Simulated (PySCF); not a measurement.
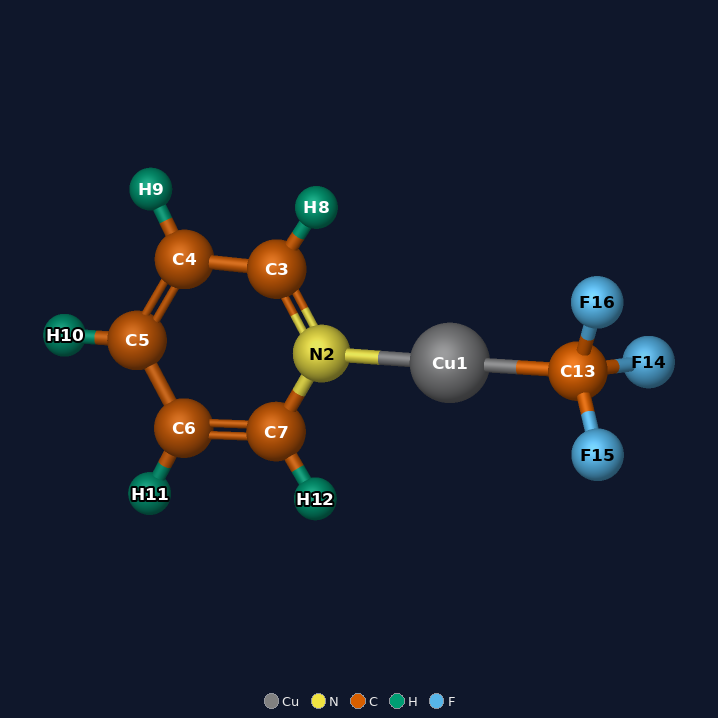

The species is neutral and a spin singlet. The geometry was computed by an optimisation with PBE0-D3(BJ)/def2-SVP. No frequency run is at hand to confirm it as a minimum. Other spin states may lie lower. Properties computed with delta-SCF UKS SCAN, pcX-2 on the ionised atom (unc-x2c-TZVPall on a metal), pcseg-1 elsewhere, spin-free X2C (PySCF 2.14.0).

Give the core-electron binding energies (to vacuum; p and d levels without spin–orbit splitting) of Cu1 2p, N2 1s, C3 1s, C4 1s, C5 1s, C13 1s, F14 1s.

```csv
atom,level,binding energy (eV)
Cu1,2p,944.9
N2,1s,406.6
C3,1s,292.3
C4,1s,291.6
C5,1s,291.6
C13,1s,295.1
F14,1s,691.6
```

The PySCF run behind this (16 atoms in its input) took 2.8 min of wall time on 2 threads of AMD EPYC 9R45, with a peak memory of 1.1 GiB. The host was shared with other jobs.
